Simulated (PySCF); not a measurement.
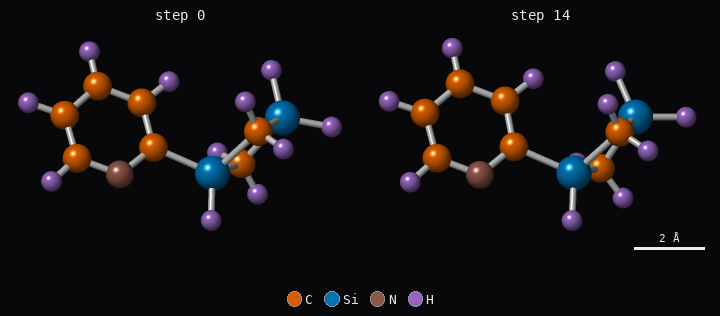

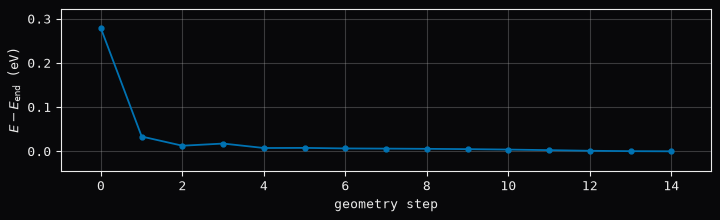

First and last geometry of a relaxation of C7H11NSi2, with the history of the run. A ball-and-stick model, seen at a tilt.

The start comes from GFN2-xTB. Its atoms were then displaced at random by about 0.01 Å.

All numbers below come from PBE0-D3(BJ)/def2-SVP geometry optimisation, gas phase in PySCF 2.14.0, density-fitted response routines. 

Q: What do the curves and the structures tell?

A: It converged. The atom that moves furthest after the best rigid fit is an H atom (0.47 Å). Largest moves by element: H 0.47 Å, Si 0.20 Å, C 0.14 Å, N 0.10 Å. Among the contacts that change: C–H 1.061 → 1.103 Å, H–Si 1.455 → 1.497 Å, C–Si 1.856 → 1.893 Å, C–C 1.366 → 1.395 Å. Bond angles that change, for instance: Si–C–Si 92.6° → 87.7°, Si–C–Si 92.0° → 87.7°, Si–C–H 114.8° → 111.2°. Over 14 geometry steps the energy falls by 0.278 eV. Cost: 7.8 min on 1 thread of Arm Neoverse V1, with other jobs on the host.
